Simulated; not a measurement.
# Structure of NaClO₄

NaClO₄ (space group I4̄2m, No. 121); a = 5.012 Å and c = 6.415 Å. This is the relaxed structure, by PBEsol.

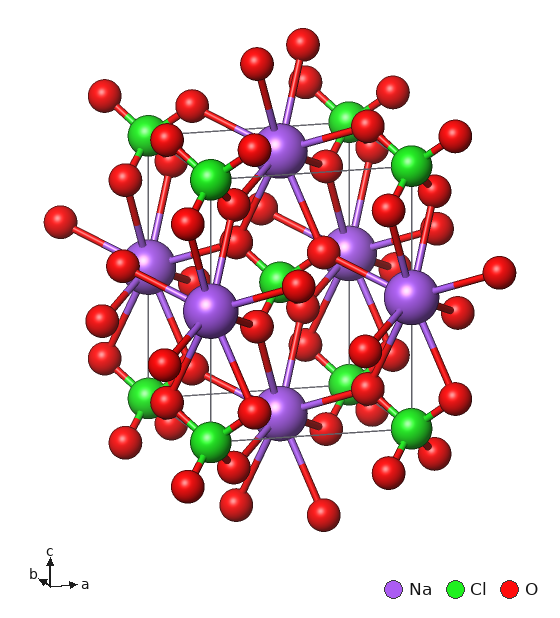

Thin lines mark the conventional cell. Atoms beyond the cell are drawn where they complete the neighbours of those inside.

Around each Na lie eight O, four at 2.51 Å and four at 2.64 Å. Each Cl has four O neighbours, 1.45 Å away, at the corners of a tetrahedron. No two ClO₄ tetrahedra have an atom in common. Each O is bound to one Cl and two Na. Taken together, the bonds run through the whole crystal in three dimensions.

With 2 formula units in a cell of 161.1 Å³ the density is 2.52 g/cm³. The structure was constructed for the calculation and doesn't come from an experiment.

Run time: 2.7 s on 8 threads of AMD EPYC 9R45 (Zen 5), shared host (cell relaxation, PBEsol, NaClO4, 6 atoms, k-mesh 6×6×6, cutoff 1197.3 eV).
